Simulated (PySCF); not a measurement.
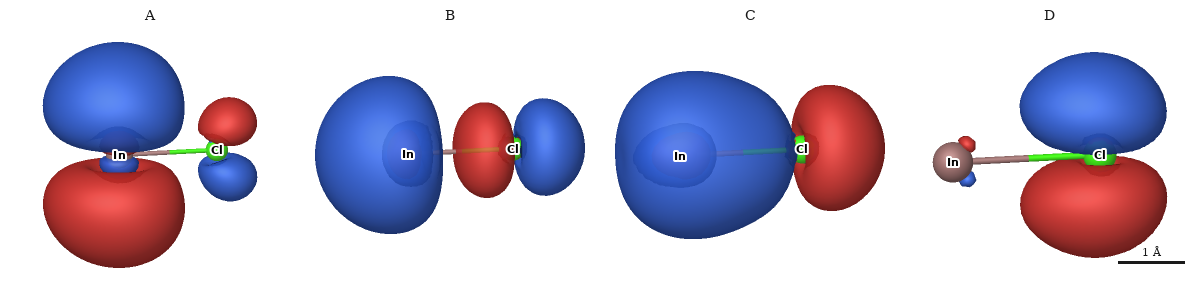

The picture shows: InCl (charge +1, doublet). Four frontier β-spin orbitals, each drawn at the value that holds 80 % of its norm (red and blue are the two phases), in no order; of a degenerate pair one member is drawn.

Core potentials replace the inner electrons of In.

Computed with PBE0/cc-pVTZ(-PP), non-relativistic Hamiltonian with scalar-relativistic core potentials where named, at a bond length of 2.321 Å (PySCF).

### Name the orbitals and rank them from lowest to highest energy.

Orbital C: σ, occupied in this spin, −17.07 eV; shared between the atoms (In 50 %, Cl 50 %).
Orbital D: π, occupied in this spin, −14.94 eV; mainly on Cl (95 %).
Orbital B: σ, empty in this spin, −11.60 eV; shared between the atoms (In 65 %, Cl 35 %).
Orbital A: π, empty in this spin, −7.30 eV; mainly on In (95 %).
